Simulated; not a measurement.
**AlH: from a guess to a relaxed structure**

Where does this trial cell of AlH go when cell and atoms are let free?

Computed with an electronic-structure code (DFT PBE, scalar-relativistic, plane waves, PAW, unless a step's input says otherwise).

## Step 1: The starting structure

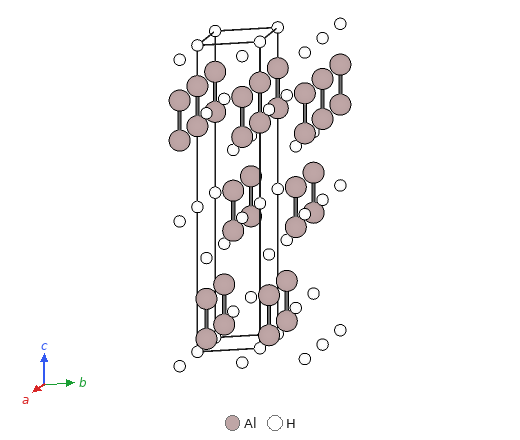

The starting structure, seen slightly off an axis (aluminium light grey, hydrogen white). 2×2×1 cells are drawn. Atoms on the faces are drawn again on the opposite ones. The cell drawn here is the conventional one.

As a file:

```
CELL_PARAMETERS angstrom
1.56721 0.90483 5.10300
-1.56721 0.90483 5.10300
0.00000 -1.80966 5.10300
ATOMIC_POSITIONS crystal
Al 0.73626 0.73626 0.73626
Al 0.86694 0.86694 0.86694
H 0.00000 0.00000 0.00000
H 0.47252 0.47252 0.47252
```

A structure generator made this guess: close-packed anion layers stacked AB|C, with sites between them filled layer by layer (R3m, No. 160). Lengths come from tabulated atomic sizes and are only a guess.

## Step 2: Probe: one point on a coarse mesh

input.yaml reads:

```yaml
crystal:
  lattice:
    - [1.56721074, 0.90482954, 5.103002]
    - [-1.56721074, 0.90482954, 5.103002]
    - [0.0, -1.80965908, 5.103002]
  atoms:
    - { symbol: Al, position: [0.73626143, 0.73626143, 0.73626143] }
    - { symbol: Al, position: [0.86694107, 0.86694107, 0.86694107] }
    - { symbol: H, position: [0.0, 0.0, 0.0] }
    - { symbol: H, position: [0.47252286, 0.47252286, 0.47252286] }
basis:
  ecutwfc: 420
kpoints:
  mp_grid: { grid: [6, 6, 6] }
hamiltonian:
  xc: pbe
scf:
  occupations: { method: gaussian, width: 0.1 }
  lower_state_search: "off"
output:
  forces: true
  stress: true
  eigenvalues: true
```

Command:

```
> dft run input.yaml --threads 1 --pin off --max-ram 2560MiB --backend cpu --events-out ev --progress --plain --runs-dir out
```

What it wrote, shortened:

```text
Warning: RAYON_NUM_THREADS=1 ignored (pool sized by the plan → 1); use --threads N
[...]
Pseudopotentials: kind: paw
Pseudopotential: Al, paw, valence charge 3, recommended cutoff 420 eV (normal), Al.paw
Pseudopotential: H, paw, valence charge 1, recommended cutoff 420 eV (normal), H.paw
Functional definition: PBE
[...]
Crystal: 4 atoms, lattice volume = 43.418 Å³
Basis set: ecut = 420 eV, 833 PW (Γ), FFT grids on a1−a3, a2−a3, a3, exchange–correlation on 48×48×80 points (8 copies of the dense FFT grid, shifted against one another)
Bands: 8, of which v1, the nominal top of the filled ones, is band 4 counted from 1 (3 counted from 0)
Symmetry: 6 space group operations
[...]
SCF converged after 7 iterations
Free energy (F): -1102.952491 eV
[...]
E sigma→0 (E₀):  -1102.951735 eV
Entropy (-TS):   -0.001513 eV (-0.378 meV/atom)
Fermi energy:    6.101454 eV
[...]
--- Forces (eV/Å), atoms counted from 1 ---
  atom   1  Al    -0.00000000     0.00000000    -8.57596483
  atom   2  Al     0.00000000     0.00000000     8.60159345
  atom   3  H      0.00000000     0.00000000     0.47499365
  atom   4  H     -0.00000000     0.00000000    -0.50063604
[...]
--- Stress (GPa, compression-positive) ---
       -3.921152       0.000000       0.000000
        0.000000      -3.921152      -0.000000
        0.000000       0.000000      56.973415
  P = ⅓ Tr σ = 16.3770 GPa (163.770 kbar)
--- Band table (eV; the first three rows and the last of 32) ---
  k-point 0: bands = ["-5.8100", "-0.8515", "1.7962", "11.0830", "12.8049", "12.8049", "12.9799", "14.6932"]
[...]
```

It took 1.4 s on 1 thread of Arm Neoverse V1, shared host; peak memory 0.27 GiB.

The probe gives pressure 16.4 GPa, largest force 8.60 eV/Å, gap on this mesh none (metal). A cheap, loose relaxation comes first.

(Continued in part 2 of 4.)
